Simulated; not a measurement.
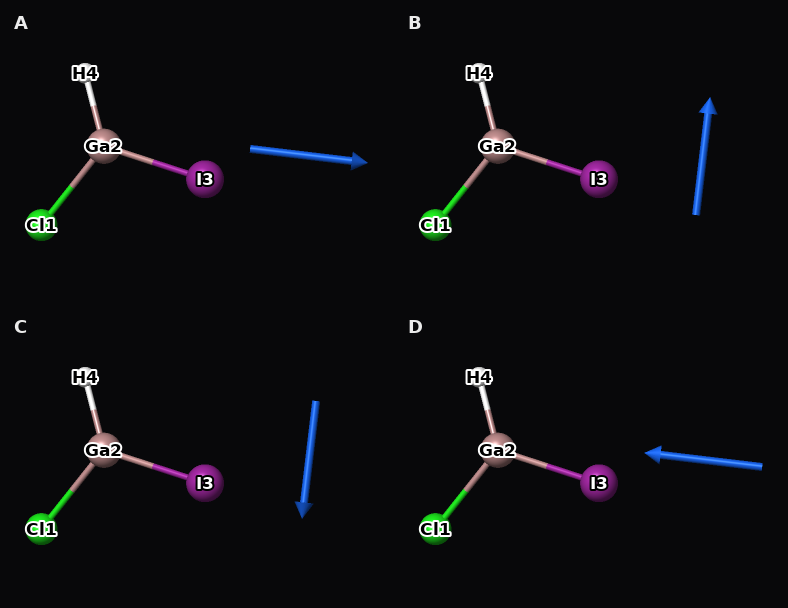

The same molecule four times, each with an arrow. The computed structure is the end point of a PBE0-D4/def2-TZVP optimisation. No frequency run is at hand to confirm it as a minimum. Properties computed with RKS PBE0-D4/def2-TZVP, core potentials on I.

Question: Which arrow points along the dipole moment, from the negative to the positive end?

Answer: B. The dipole moment is 1.41 D; it points from the side of Cl1 to the side of H4 (the outermost atoms at the two ends).

Time and hardware: the PBE0-D4/def2-TZVP relaxation behind this (4 atoms in its input) needed 14 s (wall time) on 4 threads (processor not recorded). The program was a development build.
